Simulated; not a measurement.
Single-point calculation of Sc₃BN₂

The run: single-point calculation of Sc₃BN₂ (P6/mmm, 6 atoms in the cell). Method and program: DFT PBE, scalar-relativistic, plane waves, PAW.

The structure was made by a generator, so it may or may not be a known phase. The run did not end well.

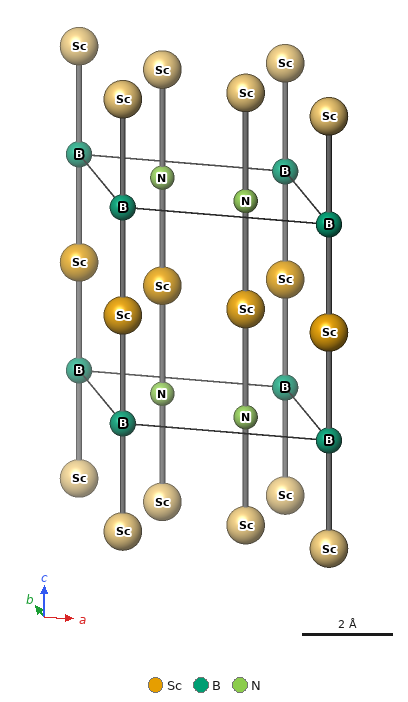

Figure 1. The structure as given in the input (ball-and-stick view of the cell of the calculation, seen slightly off an axis; neighbours outside the cell are drawn fainter). An atom can appear more than once, as a periodic image.

Input:
```yaml
crystal:
  lattice:
    - [4.85918838, 0.0, 0.0]
    - [-2.42959419, 4.20818058, 0.0]
    - [0.0, 0.0, 4.99210814]
  atoms:
    - { symbol: Sc, position: [0.33333333, 0.66666667, 0.5] }
    - { symbol: Sc, position: [0.66666667, 0.33333333, 0.5] }
    - { symbol: Sc, position: [0.0, 0.0, 0.5] }
    - { symbol: B, position: [0.0, 0.0, 0.0] }
    - { symbol: "N", position: [0.33333333, 0.66666667, 0.0], spin: 1.0 }
    - { symbol: "N", position: [0.66666667, 0.33333333, 0.0], spin: 1.0 }
basis:
  ecutwfc: 420
kpoints:
  mp_grid: { grid: [6, 6, 4] }
hamiltonian:
  xc: pbe
scf:
  occupations: { method: gaussian, width: 0.1 }
  lower_state_search: "off"
output:
  forces: true
  stress: true
  eigenvalues: true
  populations: true
magnetization:
  spin_polarized: true
```

Run on 1 thread of AMD EPYC (Zen 3), 189 GiB of memory available, shared host.

Launched with:
```bash
dft run input.yaml --threads 1 --pin off --max-ram 2560MiB --backend cpu --events-out ev --progress --plain --runs-dir out
```

What the program printed:
```
Engine: dft, x86_64-unknown-linux-gnu
Pseudopotentials: kind: paw
Pseudopotential: Sc, paw, valence charge 11, recommended cutoff 420 eV (normal), Sc.paw
Pseudopotential: B, paw, valence charge 3, recommended cutoff 420 eV (normal), B.paw
Pseudopotential: N, paw, valence charge 5, recommended cutoff 420 eV (normal), N.paw
Functional definition: PBE
  parameter kappa = 0.804
  parameter beta = 0.06672455060314922
  exchange = pbe_x(kappa = kappa, mu = beta*pi^2/3)
  correlation = pbe_c(beta = beta)
Crystal: 6 atoms, lattice volume = 102.080 Å³
Basis set: ecut = 420 eV, 2003 PW (Γ), exchange–correlation on 72×72×72 points (8 copies of the dense FFT grid, shifted against one another)
Bands: 30, of which v1, the nominal top of the filled ones, is band 23 counted from 1 (22 counted from 0)
Symmetry: 24 space group operations
Space group: P6/mmm (ITA 191), of the structure as read, at distance tolerance 4.7e-5 Å
Magnetic group: BNS 191.233 (UNI 1463), of the structure as read, at distance tolerance 4.7e-5 Å
k-points: 21 of 144
Non-local potential: Sc, projectors of the file, l = 0: 3, l = 1: 2, l = 2: 3, l = 3: 1
Non-local potential: B, projectors of the file, l = 0: 2, l = 1: 2, l = 2: 1
Non-local potential: N, projectors of the file, l = 0: 2, l = 1: 2, l = 2: 1
PAW form: soft (Blöchl's): semilocal exchange-correlation on the pseudo side does not see the compensation charge
PAW one-centre angular grid: Sc, 590 points (default); XC on 64 Gauss nodes
PAW one-centre angular grid: B, 110 points (default); XC on 64 Gauss nodes
PAW one-centre angular grid: N, 110 points (default); XC on 64 Gauss nodes
Initial density: superposition of atomic densities (chi_scale 0.1, normalization cell, long waves kept (reshape's long-wave potential 0.10 eV rms))
Starting moments: Σ|m| = 2 μB on 2 of 6 sites
Initial wavefunctions: pseudopotential atomic-orbital guess
Functional: x = pbe(κ = 0.804, μ = 0.2195149727645171), c = pbe(β = 0.06672455060314922)
SCF iter   1: F=—  HF=-7340.101268 eV  |F-HF|=—  |Δ(HF+E_count)|=         —  Δρ=1.60e-1 (↑1.60e-1 ↓1.18e-1)  dr2=2.24e2  dr2_m=7.17e-1  M=0.547 μB ∫|m|=0.786 μB  β_m=0.30  ethr=3.10e-3  ⟨swp⟩=5.1  Hψ=5195  notcnv=0
preconditioner: auto → Kerker (q_TF=auto, 2.389 Å⁻¹)  [metal: Δε(μ)=0.034 eV  Ē_g=4.155 eV  σ=0.100 eV  W_gap=0.19  n_scr=20 (ndim 8)  ℏωp=17.2 eV  f_vac=0.000  D(μ)=4.18/eV (n_scr^D=28)]
spin=Collinear: Kerker preconditioning applied to the charge; magnetization (m = ρ↑ − ρ↓) channel mixes plain (no charge-response kernel on spin).
SCF iter   2: F=—  HF=-7321.536696 eV  |F-HF|=—  |Δ(HF+E_count)|=    1.86e1  Δρ=3.85e-2 (↑3.23e-2 ↓3.85e-2)  dr2=5.48e0  dr2_m=7.40e-2  M=1.022 μB ∫|m|=1.606 μB  β_m=0.30  ethr=3.10e-3  ⟨swp⟩=4.7  Hψ=3915  notcnv=0  defer=52
SCF iter   3: F=—  HF=-7321.009020 eV  |F-HF|=—  |Δ(HF+E_count)|=   5.28e-1  Δρ=2.42e-2 (↑2.20e-2 ↓2.42e-2)  dr2=3.45e0  dr2_m=6.29e-2  M=0.601 μB ∫|m|=1.311 μB  β_m=0.30  ethr=3.10e-3  ⟨swp⟩=2.8  Hψ=2257  notcnv=0  defer=54
SCF iter   4: F=—  HF=-7320.620829 eV  |F-HF|=—  |Δ(HF+E_count)|=   3.88e-1  Δρ=2.06e-2 (↑2.06e-2 ↓1.66e-2)  dr2=1.59e0  dr2_m=3.74e-2  M=0.889 μB ∫|m|=1.600 μB  β_m=1.00  ethr=3.10e-3  ⟨swp⟩=3.7  Hψ=2329  notcnv=0  defer=53
SCF iter   5: F=—  HF=-7320.493161 eV  |F-HF|=—  |Δ(HF+E_count)|=   1.28e-1  Δρ=6.57e-3 (↑6.57e-3 ↓5.99e-3)  dr2=3.09e-1  dr2_m=5.54e-3  M=0.645 μB ∫|m|=1.457 μB  β_m=0.30  ethr=3.10e-3  ⟨swp⟩=2.5  Hψ=1835  notcnv=0  defer=54
SCF iter   6: F=—  HF=-7320.451767 eV  |F-HF|=—  |Δ(HF+E_count)|=   4.14e-2  Δρ=4.09e-3 (↑4.09e-3 ↓3.41e-3)  dr2=2.94e-2  dr2_m=9.09e-4  M=0.698 μB ∫|m|=1.502 μB  β_m=1.00  ethr=6.71e-4  ⟨swp⟩=2.6  Hψ=1881  notcnv=0  defer=55
SCF iter   7: F=—  HF=-7320.455368 eV  |F-HF|=—  |Δ(HF+E_count)|=   3.60e-3  Δρ=2.24e-3 (↑2.20e-3 ↓2.24e-3)  dr2=1.98e-2  dr2_m=1.69e-4  M=0.667 μB ∫|m|=1.497 μB  β_m=0.30  ethr=6.39e-5  ⟨swp⟩=3.2  Hψ=2450  notcnv=0  defer=57
SCF iter   8: F=—  HF=-7320.455174 eV  |F-HF|=—  |Δ(HF+E_count)|=   1.93e-4  Δρ=7.58e-4 (↑7.37e-4 ↓7.58e-4)  dr2=1.91e-3  dr2_m=8.92e-5  M=0.665 μB ∫|m|=1.500 μB  β_m=0.30  ethr=4.30e-5  ⟨swp⟩=2.1  Hψ=1631  notcnv=0  defer=55
Mixer restart at iter 8: flushing history
spin-set hold released at iteration 8 (site moments contracting): the magnetisation degrees of freedom join the quasi-Newton model from the next iteration; the mixer history was flushed
SCF iter   9: F=—  HF=-7320.455547 eV  |F-HF|=—  |Δ(HF+E_count)|=   3.73e-4  Δρ=8.00e-4 (↑8.00e-4 ↓4.48e-4)  dr2=9.49e-4  dr2_m=2.08e-4  M=0.651 μB ∫|m|=1.486 μB  β_m=0.38  ethr=4.16e-6  ⟨swp⟩=1.7  Hψ=1329  notcnv=0  defer=55
SCF iter  10: F=—  HF=-7320.455868 eV  |F-HF|=—  |Δ(HF+E_count)|=   3.21e-4  Δρ=4.88e-4 (↑3.96e-4 ↓4.88e-4)  dr2=2.92e-4  dr2_m=9.85e-5  M=0.649 μB ∫|m|=1.488 μB  β_m=0.28  ethr=2.06e-6  ⟨swp⟩=1.5  Hψ=1329  notcnv=0  defer=55
SCF iter  11: F=—  HF=-7320.456151 eV  |F-HF|=—  |Δ(HF+E_count)|=   2.83e-4  Δρ=3.94e-4 (↑3.94e-4 ↓3.39e-4)  dr2=8.60e-5  dr2_m=1.04e-4  M=0.637 μB ∫|m|=1.478 μB  β_m=0.56  ethr=6.35e-7  ⟨swp⟩=2.0  Hψ=1458  notcnv=0  defer=55
SCF iter  12: F=—  HF=-7320.456410 eV  |F-HF|=—  |Δ(HF+E_count)|=   2.59e-4  Δρ=3.30e-4 (↑3.30e-4 ↓2.05e-4)  dr2=6.25e-5  dr2_m=6.38e-5  M=0.616 μB ∫|m|=1.459 μB  β_m=0.79  ethr=1.87e-7  ⟨swp⟩=2.5  Hψ=1788  notcnv=0  defer=55
SCF iter  13: F=—  HF=-7320.456444 eV  |F-HF|=—  |Δ(HF+E_count)|=   3.45e-5  Δρ=2.82e-4 (↑2.82e-4 ↓1.41e-4)  dr2=4.63e-5  dr2_m=3.88e-5  M=0.593 μB ∫|m|=1.433 μB  β_m=0.40  ethr=1.36e-7  ⟨swp⟩=2.6  Hψ=1771  notcnv=0  defer=55
SCF iter  14: F=—  HF=-7320.456523 eV  |F-HF|=—  |Δ(HF+E_count)|=   7.84e-5  Δρ=1.52e-4 (↑1.48e-4 ↓1.52e-4)  dr2=5.61e-6  dr2_m=2.02e-5  M=0.580 μB ∫|m|=1.412 μB  β_m=0.46  ethr=1.01e-7  ⟨swp⟩=2.5  Hψ=1740  notcnv=0  defer=55
SCF iter  15: F=—  HF=-7320.456615 eV  |F-HF|=—  |Δ(HF+E_count)|=   9.20e-5  Δρ=1.45e-4 (↑1.45e-4 ↓1.24e-4)  dr2=2.44e-6  dr2_m=1.66e-5  M=0.563 μB ∫|m|=1.380 μB  β_m=0.21  ethr=1.22e-8  ⟨swp⟩=3.3  Hψ=2023  notcnv=0  defer=55
SCF iter  16: F=—  HF=-7320.456701 eV  |F-HF|=—  |Δ(HF+E_count)|=   8.60e-5  Δρ=1.23e-4 (↑1.07e-4 ↓1.23e-4)  dr2=1.64e-6  dr2_m=1.22e-5  M=0.545 μB ∫|m|=1.345 μB  β_m=0.53  ethr=5.31e-9  ⟨swp⟩=3.9  Hψ=2664  notcnv=0  defer=55
SCF iter  17: F=—  HF=-7320.456914 eV  |F-HF|=—  |Δ(HF+E_count)|=   2.13e-4  Δρ=1.41e-4 (↑4.65e-5 ↓1.41e-4)  dr2=2.27e-5  dr2_m=7.80e-6  M=0.486 μB ∫|m|=1.238 μB  β_m=0.61  ethr=3.57e-9  ⟨swp⟩=4.5  Hψ=3069  notcnv=0  defer=54
SCF iter  18: F=—  HF=-7320.457164 eV  |F-HF|=—  |Δ(HF+E_count)|=   2.50e-4  Δρ=1.87e-4 (↑5.40e-5 ↓1.87e-4)  dr2=9.15e-5  dr2_m=5.69e-6  M=0.412 μB ∫|m|=1.104 μB  β_m=0.54  ethr=3.57e-9  ⟨swp⟩=4.6  Hψ=3111  notcnv=0  defer=54  recentre
SCF iter  19: F=—  HF=-7320.457098 eV  |F-HF|=—  |Δ(HF+E_count)|=   6.63e-5  Δρ=1.62e-4 (↑4.09e-5 ↓1.62e-4)  dr2=4.30e-5  dr2_m=7.57e-6  M=0.431 μB ∫|m|=1.139 μB  β_m=0.63  ethr=3.57e-9  ⟨swp⟩=3.8  Hψ=2440  notcnv=0  defer=54
SCF iter  20: F=—  HF=-7320.456811 eV  |F-HF|=—  |Δ(HF+E_count)|=   2.87e-4  Δρ=2.13e-4 (↑9.27e-5 ↓2.13e-4)  dr2=1.65e-4  dr2_m=4.47e-6  M=0.522 μB ∫|m|=1.296 μB  β_m=0.05  ethr=3.57e-9  ⟨swp⟩=4.6  Hψ=3099  notcnv=0  defer=54  recentre
SCF iter  21: F=—  HF=-7320.457200 eV  |F-HF|=—  |Δ(HF+E_count)|=   3.90e-4  Δρ=2.64e-4 (↑1.74e-4 ↓2.64e-4)  dr2=3.08e-4  dr2_m=3.29e-6  M=0.412 μB ∫|m|=1.089 μB  β_m=0.03  ethr=3.57e-9  ⟨swp⟩=5.0  Hψ=3330  notcnv=0  defer=53
SCF iter  22: F=—  HF=-7320.457314 eV  |F-HF|=—  |Δ(HF+E_count)|=   1.13e-4  Δρ=2.92e-4 (↑2.40e-4 ↓2.92e-4)  dr2=5.04e-4  dr2_m=1.97e-6  M=0.372 μB ∫|m|=1.028 μB  β_m=0.06  ethr=3.57e-9  ⟨swp⟩=4.1  Hψ=2904  notcnv=0  defer=52
SCF iter  23: F=—  HF=-7320.457504 eV  |F-HF|=—  |Δ(HF+E_count)|=   1.90e-4  Δρ=5.05e-4 (↑5.05e-4 ↓4.51e-4)  dr2=1.50e-3  dr2_m=5.87e-6  M=0.311 μB ∫|m|=0.900 μB  β_m=0.04  ethr=3.57e-9  ⟨swp⟩=4.6  Hψ=3083  notcnv=0  defer=52  recentre
SCF iter  24: F=—  HF=-7320.457532 eV  |F-HF|=—  |Δ(HF+E_count)|=   2.82e-5  Δρ=5.37e-4 (↑5.37e-4 ↓4.83e-4)  dr2=1.68e-3  dr2_m=1.85e-5  M=0.265 μB ∫|m|=0.817 μB  β_m=0.06  ethr=3.57e-9  ⟨swp⟩=4.4  Hψ=2988  notcnv=0  defer=52
SCF iter  25: F=—  HF=-7320.458027 eV  |F-HF|=—  |Δ(HF+E_count)|=   4.95e-4  Δρ=1.11e-3 (↑1.07e-3 ↓1.11e-3)  dr2=7.96e-3  dr2_m=3.82e-5  M=0.169 μB ∫|m|=0.612 μB  β_m=0.38  ethr=3.57e-9  ⟨swp⟩=5.0  Hψ=3225  notcnv=0  defer=52  recentre
SCF iter  26: F=—  HF=-7320.457415 eV  |F-HF|=—  |Δ(HF+E_count)|=   6.12e-4  Δρ=3.04e-4 (↑2.99e-4 ↓3.04e-4)  dr2=6.16e-4  dr2_m=6.66e-6  M=0.318 μB ∫|m|=0.930 μB  β_m=0.68  ethr=3.57e-9  ⟨swp⟩=5.1  Hψ=3423  notcnv=0  defer=52
SCF iter  27: F=—  HF=-7320.457441 eV  |F-HF|=—  |Δ(HF+E_count)|=   2.60e-5  Δρ=3.50e-4 (↑3.50e-4 ↓3.37e-4)  dr2=8.05e-4  dr2_m=5.95e-6  M=0.316 μB ∫|m|=0.921 μB  β_m=0.74  ethr=3.57e-9  ⟨swp⟩=2.6  Hψ=1950  notcnv=0  defer=52
SCF iter  28: F=—  HF=-7320.457276 eV  |F-HF|=—  |Δ(HF+E_count)|=   1.65e-4  Δρ=1.02e-4 (↑8.72e-5 ↓1.02e-4)  dr2=4.00e-6  dr2_m=7.74e-6  M=0.366 μB ∫|m|=1.026 μB  β_m=0.87  ethr=3.57e-9  ⟨swp⟩=4.5  Hψ=3013  notcnv=0  defer=52
SCF iter  29: F=—  HF=-7320.457333 eV  |F-HF|=—  |Δ(HF+E_count)|=   5.71e-5  Δρ=1.24e-4 (↑4.80e-5 ↓1.24e-4)  dr2=3.90e-5  dr2_m=4.20e-6  M=0.348 μB ∫|m|=0.985 μB  β_m=0.72  ethr=3.57e-9  ⟨swp⟩=3.7  Hψ=2780  notcnv=0  defer=52
SCF iter  30: F=—  HF=-7320.457419 eV  |F-HF|=—  |Δ(HF+E_count)|=   8.62e-5  Δρ=5.90e-5 (↑3.23e-5 ↓5.90e-5)  dr2=3.00e-6  dr2_m=1.23e-6  M=0.305 μB ∫|m|=0.877 μB  β_m=0.94  ethr=3.57e-9  ⟨swp⟩=4.4  Hψ=2957  notcnv=0  defer=52
SCF iter  31: F=—  HF=-7320.457436 eV  |F-HF|=—  |Δ(HF+E_count)|=   1.68e-5  Δρ=4.35e-5 (↑1.56e-5 ↓4.35e-5)  dr2=5.04e-6  dr2_m=2.32e-7  M=0.293 μB ∫|m|=0.842 μB  β_m=0.97  ethr=3.57e-9  ⟨swp⟩=3.7  Hψ=2749  notcnv=0  defer=52
SCF iter  32: F=—  HF=-7320.457449 eV  |F-HF|=—  |Δ(HF+E_count)|=   1.25e-5  Δρ=4.34e-5 (↑2.67e-5 ↓4.34e-5)  dr2=8.74e-6  dr2_m=8.03e-8  M=0.275 μB ∫|m|=0.798 μB  β_m=0.98  ethr=3.57e-9  ⟨swp⟩=3.9  Hψ=2644  notcnv=0  defer=52
SCF iter  33: F=—  HF=-7320.457462 eV  |F-HF|=—  |Δ(HF+E_count)|=   1.30e-5  Δρ=4.54e-5 (↑2.98e-5 ↓4.54e-5)  dr2=1.01e-5  dr2_m=9.29e-8  M=0.249 μB ∫|m|=0.738 μB  β_m=0.20  ethr=3.57e-9  ⟨swp⟩=4.0  Hψ=2786  notcnv=0  defer=52
SCF iter  34: F=—  HF=-7320.457471 eV  |F-HF|=—  |Δ(HF+E_count)|=   9.92e-6  Δρ=4.60e-5 (↑2.78e-5 ↓4.60e-5)  dr2=8.51e-6  dr2_m=4.84e-7  M=0.230 μB ∫|m|=0.692 μB  β_m=0.81  ethr=3.57e-9  ⟨swp⟩=3.9  Hψ=2671  notcnv=0  defer=52
SCF iter  35: F=—  HF=-7320.457465 eV  |F-HF|=—  |Δ(HF+E_count)|=   6.58e-6  Δρ=5.91e-5 (↑4.26e-5 ↓5.91e-5)  dr2=1.96e-5  dr2_m=7.76e-8  M=0.243 μB ∫|m|=0.727 μB  β_m=0.77  ethr=3.57e-9  ⟨swp⟩=3.7  Hψ=2530  notcnv=0  defer=52
SCF iter  36: F=—  HF=-7320.457456 eV  |F-HF|=—  |Δ(HF+E_count)|=   8.93e-6  Δρ=3.84e-5 (↑2.40e-5 ↓3.84e-5)  dr2=8.13e-6  dr2_m=9.46e-8  M=0.260 μB ∫|m|=0.763 μB  β_m=0.22  ethr=3.57e-9  ⟨swp⟩=3.8  Hψ=2349  notcnv=0  defer=52
SCF iter  37: F=—  HF=-7320.457450 eV  |F-HF|=—  |Δ(HF+E_count)|=   6.02e-6  Δρ=6.10e-5 (↑5.15e-5 ↓6.10e-5)  dr2=2.33e-5  dr2_m=1.18e-7  M=0.275 μB ∫|m|=0.795 μB  β_m=0.83  ethr=3.57e-9  ⟨swp⟩=3.7  Hψ=2337  notcnv=0  defer=52  recentre
SCF iter  38: F=—  HF=-7320.457465 eV  |F-HF|=—  |Δ(HF+E_count)|=   1.47e-5  Δρ=4.35e-5 (↑2.30e-5 ↓4.35e-5)  dr2=8.70e-6  dr2_m=1.06e-7  M=0.242 μB ∫|m|=0.725 μB  β_m=0.91  ethr=3.57e-9  ⟨swp⟩=4.0  Hψ=2851  notcnv=0  defer=52
SCF iter  39: F=—  HF=-7320.457479 eV  |F-HF|=—  |Δ(HF+E_count)|=   1.40e-5  Δρ=6.04e-5 (↑2.88e-5 ↓6.04e-5)  dr2=1.56e-5  dr2_m=2.54e-7  M=0.221 μB ∫|m|=0.677 μB  β_m=0.10  ethr=3.57e-9  ⟨swp⟩=4.0  Hψ=2690  notcnv=0  defer=52
SCF iter  40: F=—  HF=-7320.457473 eV  |F-HF|=—  |Δ(HF+E_count)|=   5.50e-6  Δρ=5.70e-5 (↑3.07e-5 ↓5.70e-5)  dr2=1.54e-5  dr2_m=2.27e-7  M=0.227 μB ∫|m|=0.694 μB  β_m=0.61  ethr=3.57e-9  ⟨swp⟩=3.2  Hψ=2008  notcnv=0  defer=52
SCF iter  41: F=—  HF=-7320.457465 eV  |F-HF|=—  |Δ(HF+E_count)|=   8.33e-6  Δρ=3.94e-5 (↑1.86e-5 ↓3.94e-5)  dr2=6.26e-6  dr2_m=1.15e-7  M=0.241 μB ∫|m|=0.723 μB  β_m=0.69  ethr=3.57e-9  ⟨swp⟩=3.7  Hψ=2281  notcnv=0  defer=52
SCF iter  42: F=—  HF=-7320.457454 eV  |F-HF|=—  |Δ(HF+E_count)|=   1.11e-5  Δρ=3.47e-5 (↑1.75e-5 ↓3.47e-5)  dr2=5.16e-6  dr2_m=7.60e-8  M=0.264 μB ∫|m|=0.774 μB  β_m=0.84  ethr=3.57e-9  ⟨swp⟩=3.9  Hψ=2672  notcnv=0  defer=52
SCF iter  43: F=—  HF=-7320.457451 eV  |F-HF|=—  |Δ(HF+E_count)|=   2.79e-6  Δρ=3.97e-5 (↑2.26e-5 ↓3.97e-5)  dr2=7.38e-6  dr2_m=7.51e-8  M=0.270 μB ∫|m|=0.788 μB  β_m=0.70  ethr=3.57e-9  ⟨swp⟩=3.1  Hψ=1971  notcnv=0  defer=52
SCF iter  44: F=—  HF=-7320.457458 eV  |F-HF|=—  |Δ(HF+E_count)|=   6.69e-6  Δρ=3.71e-5 (↑2.01e-5 ↓3.71e-5)  dr2=6.26e-6  dr2_m=7.49e-8  M=0.256 μB ∫|m|=0.756 μB  β_m=0.08  ethr=3.57e-9  ⟨swp⟩=3.6  Hψ=2255  notcnv=0  defer=52
SCF iter  45: F=—  HF=-7320.457454 eV  |F-HF|=—  |Δ(HF+E_count)|=   3.27e-6  Δρ=3.62e-5 (↑2.03e-5 ↓3.62e-5)  dr2=6.13e-6  dr2_m=7.15e-8  M=0.263 μB ∫|m|=0.771 μB  β_m=0.28  ethr=3.57e-9  ⟨swp⟩=3.2  Hψ=1998  notcnv=0  defer=52
SCF iter  46: F=—  HF=-7320.457467 eV  |F-HF|=—  |Δ(HF+E_count)|=   1.24e-5  Δρ=5.04e-5 (↑2.95e-5 ↓5.04e-5)  dr2=1.21e-5  dr2_m=1.09e-7  M=0.238 μB ∫|m|=0.717 μB  β_m=0.10  ethr=3.57e-9  ⟨swp⟩=4.0  Hψ=2746  notcnv=0  defer=52
SCF iter  47: F=—  HF=-7320.457454 eV  |F-HF|=—  |Δ(HF+E_count)|=   1.23e-5  Δρ=3.29e-5 (↑1.68e-5 ↓3.29e-5)  dr2=4.48e-6  dr2_m=8.40e-8  M=0.263 μB ∫|m|=0.770 μB  β_m=0.27  ethr=3.57e-9  ⟨swp⟩=4.0  Hψ=2740  notcnv=0  defer=52
SCF iter  48: F=—  HF=-7320.457413 eV  |F-HF|=—  |Δ(HF+E_count)|=   4.17e-5  Δρ=1.05e-4 (↑6.57e-5 ↓1.05e-4)  dr2=5.51e-5  dr2_m=3.88e-7  M=0.320 μB ∫|m|=0.903 μB  β_m=0.19  ethr=3.57e-9  ⟨swp⟩=4.7  Hψ=3074  notcnv=0  defer=52  recentre
SCF iter  49: F=—  HF=-7320.457456 eV  |F-HF|=—  |Δ(HF+E_count)|=   4.30e-5  Δρ=3.77e-5 (↑2.10e-5 ↓3.77e-5)  dr2=6.73e-6  dr2_m=7.29e-8  M=0.260 μB ∫|m|=0.765 μB  ethr=3.57e-9  ⟨swp⟩=7.9  Hψ=6991  notcnv=0
Mixer restart at iter 49: flushing history
iteration 49: the SCF's residuals had fallen too slowly under its mixing. It goes on by minimising its free energy, and can end on another state than longer mixing would; under `scf.algorithm: density_mixing` no SCF does so, but by `scf.convergence.dm_fallback`
SCF iter  50: F=—  HF=-7320.457456 eV  |F-HF|=—  |Δ(HF+E_count)|=   2.62e-7  Δρ=2.84e-5 (↑2.84e-5 ↓1.56e-5)  dr2=3.08e-6  dr2_m=1.50e-7  M=0.259 μB ∫|m|=0.764 μB  ethr=3.57e-9  ⟨swp⟩=1.6  Hψ=5604  notcnv=0
SCF iter  51: F=—  HF=-7320.457459 eV  |F-HF|=—  |Δ(HF+E_count)|=   3.30e-6  Δρ=1.87e-5 (↑7.39e-6 ↓1.87e-5)  dr2=1.89e-7  dr2_m=1.40e-7  M=0.251 μB ∫|m|=0.745 μB  ethr=3.57e-9  ⟨swp⟩=2.5  Hψ=4100  notcnv=0
```

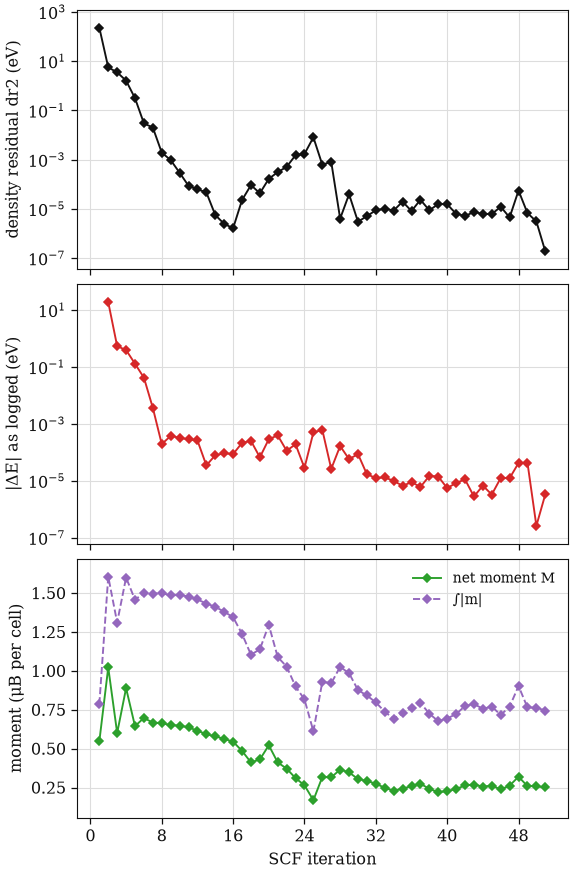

Figure 2. Convergence of the self-consistent field: density residual dr2, size of the energy change and magnetic moment against the SCF iteration. The run ended after 51 iterations. The net moment goes from 0.5 to 0.3 μB per cell.

```
Error: SIGTERM received: cancelled by the caller after 51 completed SCF iterations
```

What the run reported:

- outcome: stopped at the time limit
- space group (tolerance 0.01 Å): P6/mmm (191)
- wall time: 2.7 min
- peak memory: 0.58 GiB

The run was cut off by its time limit, so the output is incomplete.
